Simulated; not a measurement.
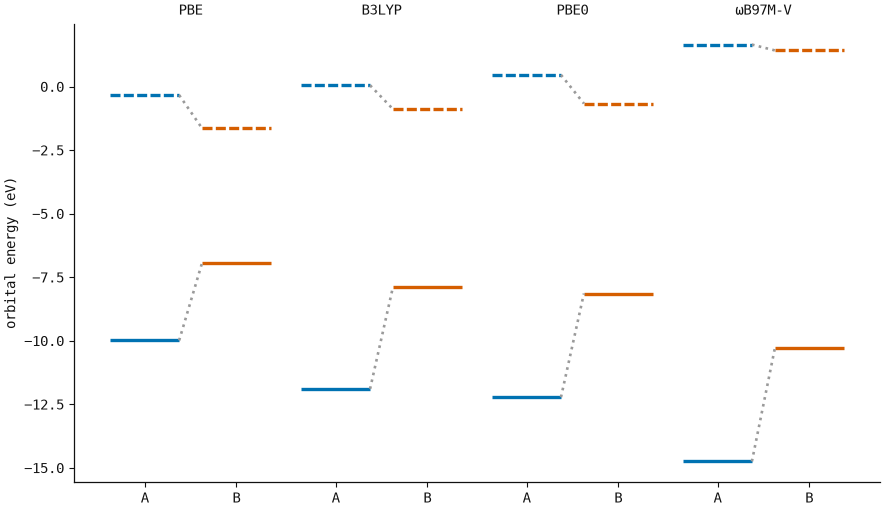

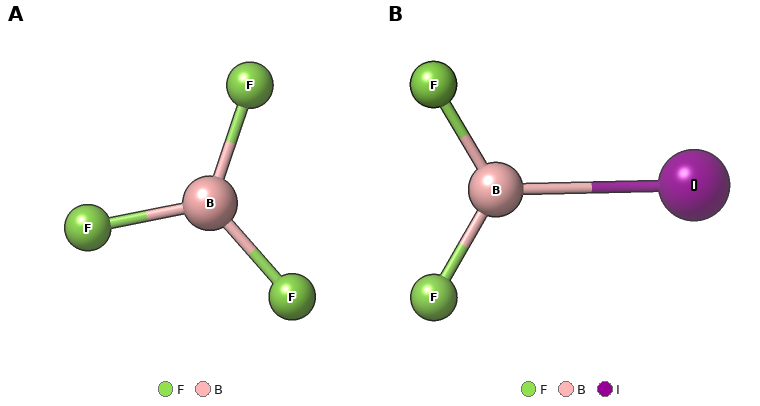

One change: A, BF₃ (SMILES FB(F)F), becomes B, BIF₂ (SMILES FB(F)I). F on B is replaced by I. HOMO (solid) and LUMO (dashed) computed in def2-TZVPP at PBE0-D4/def2-TZVP geometries, both minima by their frequencies, gas phase. Empty levels above zero depend strongly on the basis.

> What does the change do to HOMO and LUMO?

PBE: the HOMO rises by 3.05 eV, the LUMO falls by 1.31 eV, and the separation goes from 9.65 to 5.29 eV. B3LYP: the HOMO rises by 4.02 eV, the LUMO falls by 0.94 eV, and the separation goes from 11.94 to 6.99 eV. PBE0: the HOMO rises by 4.08 eV, the LUMO falls by 1.13 eV, and the separation goes from 12.68 to 7.48 eV. ωB97M-V: the HOMO rises by 4.45 eV, the LUMO falls by 0.23 eV, and the separation goes from 16.40 to 11.72 eV.

> Do the functionals agree on the effect?

They agree on the direction for both levels; the HOMO shift lies between 3.05 and 4.45 eV and the LUMO shift between −1.31 and −0.23 eV, while the separations themselves differ by up to 6.7 eV between functionals.

Note: core potentials past krypton; spin-orbit coupling is left out, and with I it can shift these values.
